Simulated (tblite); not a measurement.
# Geometry relaxation of Sn8H4S18 (part 1 of 2)

System: Sn8H4S18.
Method: GFN1-xTB geometry optimisation, gas phase (tblite 0.8.0).

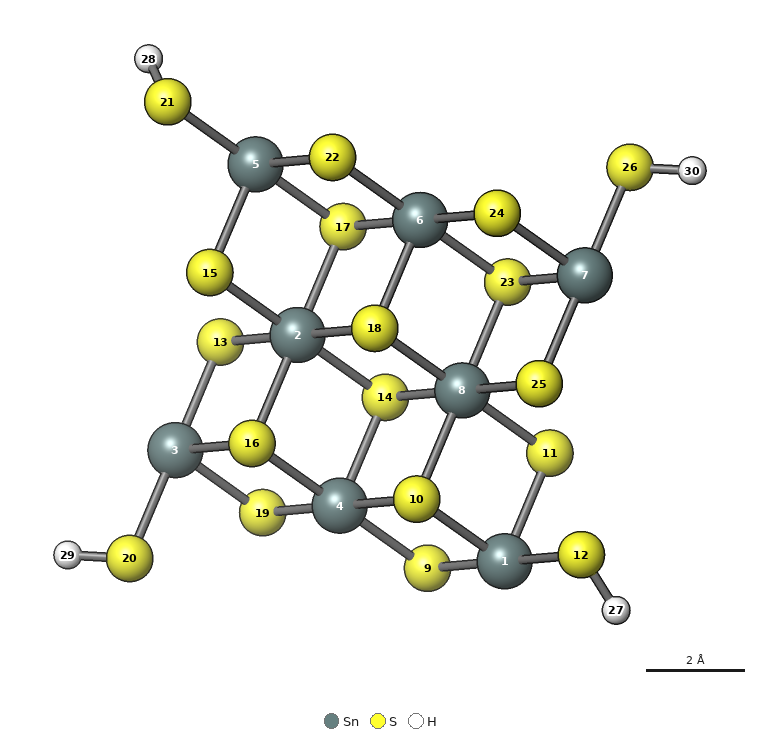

Figure 1. The input geometry (ball-and-stick view, seen at a tilt; atoms are numbered from 1 in the order of the input). Sticks mark near contacts. Bond lengths as drawn: H–S 1.37 Å and S–Sn 2.57 to 2.58 Å.

**Input**
```
{"job": {"kind": "relax", "xc": "GFN1-xTB", "basis": "xTB"}, "charge": 0, "multiplicity": 1}
Sn    -1.018900    -4.801600    -0.161400
Sn    -1.027000     1.524800    -0.166700
Sn    -4.668600     1.519900    -0.158800
Sn    -2.849500    -1.634400    -0.166000
Sn     0.800200     4.682000    -0.156400
Sn     2.622900     1.521700    -0.162400
Sn     4.451300    -1.637100    -0.163100
Sn     0.804600    -1.636100    -0.158300
S     -2.846100    -3.748200    -1.640200
S     -1.026600    -2.693200     1.321800
S      0.799100    -3.747300    -1.641900
S      0.798700    -5.855400     1.320200
S     -2.852200     2.576600    -1.634800
S     -1.021600    -0.585700    -1.642500
S     -1.026000     3.634600     1.320400
S     -2.850700     0.469100     1.326500
S      0.801600     2.577800    -1.638900
S      0.800100     0.465100     1.319200
S     -4.674400    -0.583300    -1.637300
S     -6.496000     0.469400     1.322900
S      0.798900     6.794300     1.321700
S      2.625300     3.631000     1.320000
S      2.629600    -0.580500    -1.633200
S      4.447000     0.464200     1.318700
S      2.626700    -2.689800     1.321100
S      6.270100    -0.586000    -1.637300
H      0.490700    -7.176300     1.164900
H      0.800600     7.757600     0.350400
H     -7.488100     1.404100     1.168500
H      7.267200    -1.519900    -1.486700
```

The first line tells a small driver script what to run in tblite; the rest is the geometry in Å.

Machine: 2 CPU threads, shared host.

Launch command:
```bash
OMP_NUM_THREADS=2 python <driver script> task.json out
```

**The program's output**
```
step      E/eV     max force
  0   -2431.92481    3.356
  1   -2432.94242    2.960
  2   -2434.88613    2.576
  3   -2435.36831    1.362
  4   -2436.11021    1.208
  5   -2436.54362    1.387
  6   -2436.91362    1.499
  7   -2437.25991    0.961
  8   -2437.44554    0.707
  9   -2437.56816    0.960
 10   -2437.80589    1.108
 11   -2438.01170    0.900
 12   -2438.13895    0.906
 13   -2438.32532    0.805
 14   -2438.46003    0.847
 15   -2438.58297    0.763
 16   -2438.71294    0.614
 17   -2438.80467    0.500
 18   -2438.86656    0.521
 19   -2438.93446    0.510
 20   -2439.01133    0.484
 21   -2439.07385    0.453
 22   -2439.11955    0.352
 23   -2439.14942    0.422
 24   -2439.17361    0.457
 25   -2439.20331    0.434
 26   -2439.26332    0.440
 27   -2439.29958    0.434
 28   -2439.35193    0.438
 29   -2439.38916    0.374
 30   -2439.42336    0.337
 31   -2439.45972    0.414
 32   -2439.50311    0.510
 33   -2439.55224    0.550
 34   -2439.59350    0.603
 35   -2439.63157    0.434
 36   -2439.65617    0.380
 37   -2439.68818    0.287
 38   -2439.70447    0.293
 39   -2439.73114    0.303
 40   -2439.74895    0.272
 41   -2439.76490    0.302
 42   -2439.77593    0.343
 43   -2439.78738    0.199
 44   -2439.79840    0.194
 45   -2439.80434    0.208
 46   -2439.81349    0.193
 47   -2439.82126    0.221
 48   -2439.82923    0.170
 49   -2439.83503    0.143
 50   -2439.83924    0.110
 51   -2439.84275    0.103
 52   -2439.84595    0.113
 53   -2439.84876    0.099
 54   -2439.85133    0.102
 55   -2439.85358    0.091
 56   -2439.85538    0.091
 57   -2439.85692    0.098
 58   -2439.85854    0.093
 59   -2439.86060    0.103
 60   -2439.86263    0.100
 61   -2439.86434    0.096
 62   -2439.86620    0.091
 63   -2439.86849    0.108
 64   -2439.87128    0.118
 65   -2439.87413    0.097
 66   -2439.87671    0.108
 67   -2439.87915    0.115
 68   -2439.88184    0.132
 69   -2439.88472    0.111
 70   -2439.88749    0.084
 71   -2439.88998    0.114
 72   -2439.89228    0.138
 73   -2439.89419    0.114
 74   -2439.89598    0.083
 75   -2439.89731    0.062
 76   -2439.89830    0.053
 77   -2439.89902    0.054
 78   -2439.89990    0.059
 79   -2439.90064    0.049
 80   -2439.90114    0.036
 81   -2439.90150    0.043
 82   -2439.90192    0.043
 83   -2439.90246    0.049
 84   -2439.90313    0.059
 85   -2439.90386    0.054
 86   -2439.90456    0.050
 87   -2439.90522    0.052
 88   -2439.90586    0.049
 89   -2439.90647    0.052
 90   -2439.90704    0.042
 91   -2439.90762    0.042
 92   -2439.90823    0.052
 93   -2439.90888    0.052
 94   -2439.90955    0.062
 95   -2439.91025    0.054
 96   -2439.91106    0.062
 97   -2439.91205    0.085
 98   -2439.91319    0.087
 99   -2439.91425    0.098
100   -2439.91510    0.073
101   -2439.91580    0.057
102   -2439.91656    0.063
103   -2439.91725    0.065
104   -2439.91791    0.060
105   -2439.91854    0.049
106   -2439.91913    0.047
107   -2439.91977    0.060
108   -2439.92050    0.074
109   -2439.92125    0.060
110   -2439.92195    0.049
111   -2439.92260    0.049
112   -2439.92326    0.062
113   -2439.92392    0.057
114   -2439.92459    0.052
115   -2439.92514    0.047
116   -2439.92573    0.053
117   -2439.92630    0.049
118   -2439.92706    0.057
119   -2439.92773    0.041
120   -2439.92847    0.054
121   -2439.92910    0.051
122   -2439.92972    0.037
123   -2439.93016    0.040
124   -2439.93052    0.036
125   -2439.93089    0.041
126   -2439.93135    0.046
127   -2439.93188    0.050
128   -2439.93248    0.045
129   -2439.93311    0.048
130   -2439.93383    0.067
131   -2439.93472    0.079
132   -2439.93619    0.081
133   -2439.93874    0.078
134   -2439.94001    0.133
135   -2439.94168    0.073
136   -2439.94051    0.273
137   -2439.94363    0.066
138   -2439.94429    0.063
139   -2439.94583    0.215
140   -2439.94747    0.082
141   -2439.94865    0.061
142   -2439.95146    0.171
143   -2439.95303    0.083
144   -2439.95484    0.082
145   -2439.95800    0.171
146   -2439.95930    0.126
147   -2439.96058    0.083
148   -2439.96235    0.183
149   -2439.96343    0.114
150   -2439.96465    0.075
151   -2439.96656    0.092
152   -2439.96765    0.091
153   -2439.96974    0.118
154   -2439.97250    0.097
155   -2439.97220    0.295
156   -2439.97627    0.073
157   -2439.97790    0.061
158   -2439.98052    0.081
159   -2439.98161    0.091
160   -2439.98347    0.060
161   -2439.98481    0.066
162   -2439.98584    0.071
163   -2439.98656    0.086
164   -2439.98733    0.065
165   -2439.98814    0.049
166   -2439.98917    0.055
167   -2439.99032    0.060
168   -2439.99143    0.058
169   -2439.99236    0.068
170   -2439.99306    0.069
171   -2439.99393    0.058
172   -2439.99484    0.065
173   -2439.99582    0.066
174   -2439.99680    0.069
175   -2439.99827    0.087
176   -2440.00009    0.071
177   -2440.00128    0.104
178   -2440.00230    0.124
179   -2440.00357    0.081
180   -2440.00530    0.077
181   -2440.00619    0.045
182   -2440.00702    0.044
183   -2440.00767    0.049
184   -2440.00833    0.048
185   -2440.00913    0.067
186   -2440.00999    0.049
187   -2440.01085    0.063
188   -2440.01148    0.048
189   -2440.01203    0.049
190   -2440.01258    0.048
191   -2440.01322    0.051
192   -2440.01376    0.043
193   -2440.01417    0.050
194   -2440.01452    0.044
195   -2440.01493    0.052
196   -2440.01549    0.048
197   -2440.01612    0.062
198   -2440.01672    0.059
199   -2440.01720    0.055
200   -2440.01762    0.034
201   -2440.01802    0.036
202   -2440.01847    0.049
203   -2440.01892    0.047
204   -2440.01933    0.041
205   -2440.01974    0.033
206   -2440.02015    0.035
207   -2440.02050    0.039
208   -2440.02082    0.033
209   -2440.02111    0.039
210   -2440.02140    0.027
211   -2440.02162    0.028
212   -2440.02185    0.023
213   -2440.02204    0.029
214   -2440.02221    0.030
215   -2440.02235    0.024
216   -2440.02251    0.021
217   -2440.02264    0.030
218   -2440.02277    0.028
219   -2440.02288    0.035
220   -2440.02303    0.024
221   -2440.02320    0.026
222   -2440.02337    0.018
```

**Trajectory as extended XYZ (Å, eV, eV/Å), 7 of the 24 frames kept, from step=0 to step=222**
```
30
Properties=species:S:1:pos:R:3:forces:R:3 step=0 energy=-2431.92481
Sn   -1.0189   -4.8016   -0.1614    1.5200   2.2180  -0.7390
Sn   -1.0270    1.5248   -0.1667   -0.1570   0.1230   0.6060
Sn   -4.6686    1.5199   -0.1588    1.3130  -2.0590  -0.5790
Sn   -2.8495   -1.6344   -0.1660    0.6130   0.8650  -1.4620
Sn    0.8002    4.6820   -0.1564   -0.2300  -1.4340   3.0250
Sn    2.6229    1.5217   -0.1624   -0.2920  -0.5510   2.0800
Sn    4.4513   -1.6371   -0.1631   -1.3560   2.0940   0.8180
Sn    0.8046   -1.6361   -0.1583    0.0110  -0.3670  -0.3580
S    -2.8461   -3.7482   -1.6402    0.2670  -0.3150   1.3540
S    -1.0266   -2.6932    1.3218   -0.6280  -0.1990  -0.3010
S     0.7991   -3.7473   -1.6419   -0.6730   0.1610   0.9190
S     0.7987   -5.8554    1.3202   -1.3460  -1.0130  -0.5890
S    -2.8522    2.5766   -1.6348   -0.7080  -0.1840   0.9090
S    -1.0216   -0.5857   -1.6425    0.0710   0.2010   0.8620
S    -1.0260    3.6346    1.3204    0.6800  -0.1020  -1.5070
S    -2.8507    0.4691    1.3265   -0.2200  -0.1060  -0.3060
S     0.8016    2.5778   -1.6389    0.3070   0.3090  -0.2700
S     0.8001    0.4651    1.3192   -0.1310  -0.1150  -0.9620
S    -4.6744   -0.5833   -1.6373    0.5380   0.0180   1.2190
S    -6.4960    0.4694    1.3229   -0.2970   1.7730  -0.6360
S     0.7989    6.7943    1.3217    0.0220   0.2540  -1.8010
S     2.6253    3.6310    1.3200   -0.4320  -0.2280  -1.8080
S     2.6296   -0.5805   -1.6332    0.1520   0.1460   0.1340
S     4.4470    0.4642    1.3187   -0.4530  -0.2160  -1.2510
S     2.6267   -2.6898    1.3211    0.7820   0.2140  -0.9840
S     6.2701   -0.5860   -1.6373    0.3650  -1.8060   0.5830
H     0.4907   -7.1763    1.1649    0.3250   0.9740   0.1790
H     0.8006    7.7576    0.3504    0.0000  -0.6900   0.8640
H    -7.4881    1.4041    1.1685    0.7890  -0.8590   0.1820
H     7.2672   -1.5199   -1.4867   -0.8330   0.8930  -0.1820
30
Properties=species:S:1:pos:R:3:forces:R:3 step=4 energy=-2436.11021
Sn   -0.8599   -4.5439   -0.2133   -0.2390   0.2260   0.1350
Sn   -1.0460    1.5513   -0.1378   -0.0820   0.0560  -0.3450
Sn   -4.5124    1.2922   -0.2070    0.1960  -0.0780   0.1790
Sn   -2.7477   -1.5596   -0.3229    0.3590  -0.2030   0.2180
Sn    0.7822    4.5185    0.1322    0.1220  -0.4560  -0.5550
Sn    2.5402    1.4490    0.0222   -0.4790  -0.1080  -0.5470
Sn    4.2879   -1.4108   -0.1091   -0.1530   0.1630  -0.1930
Sn    0.8198   -1.6874   -0.1843    0.2010   0.0620   0.1730
S    -2.8248   -3.7928   -1.4463   -0.2120  -0.1740   0.4510
S    -1.1040   -2.6681    1.3031    0.1290   0.7040   0.3270
S     0.7910   -3.6953   -1.6025    0.7880   0.4160  -0.8090
S     0.6224   -5.8427    1.2455   -0.4620  -0.5120  -0.0400
S    -2.9549    2.5545   -1.5036   -0.1700   0.1830   0.1570
S    -0.9761   -0.5375   -1.5654    0.6280   0.3390  -0.4830
S    -1.0319    3.6029    1.2060   -0.9720  -0.1930   0.6910
S    -2.8435    0.4304    1.3216    0.5300  -0.4640   0.2940
S     0.8470    2.6262   -1.6208   -0.0100   0.1050   0.5120
S     0.7497    0.4230    1.2350   -0.5950  -0.4260   0.4720
S    -4.6270   -0.6530   -1.5352   -0.1500  -1.0470  -0.4440
S    -6.3935    0.6187    1.2386   -0.2280   0.7560  -0.1230
S     0.8024    6.7028    1.1839    0.0110   0.4060  -0.4630
S     2.6632    3.5902    1.1469    1.0800  -0.1060   0.3210
S     2.6169   -0.5342   -1.6316   -0.5330   0.4820  -0.3010
S     4.4142    0.5242    1.2269    0.1640   0.9610   0.4350
S     2.7307   -2.6688    1.1864    0.0460  -0.2430  -0.1630
S     6.1692   -0.7360   -1.5576    0.2420  -0.7840   0.1160
H     0.4940   -7.1764    1.1661   -0.1910   0.6360  -0.1500
H     0.8009    7.7555    0.3509    0.0050  -0.7160   0.1400
H    -7.4870    1.3995    1.1686    0.6940  -0.1980  -0.1490
H     7.2658   -1.5152   -1.4864   -0.7210   0.2140   0.1460
```

Timing: a run of the GFN1-xTB geometry optimisation behind this (30 atoms in its input) took 38 s (wall time) on 2 threads of Arm Neoverse N1, with a peak memory of 0.17 GiB. The machine was shared with other jobs, which can slow a run.
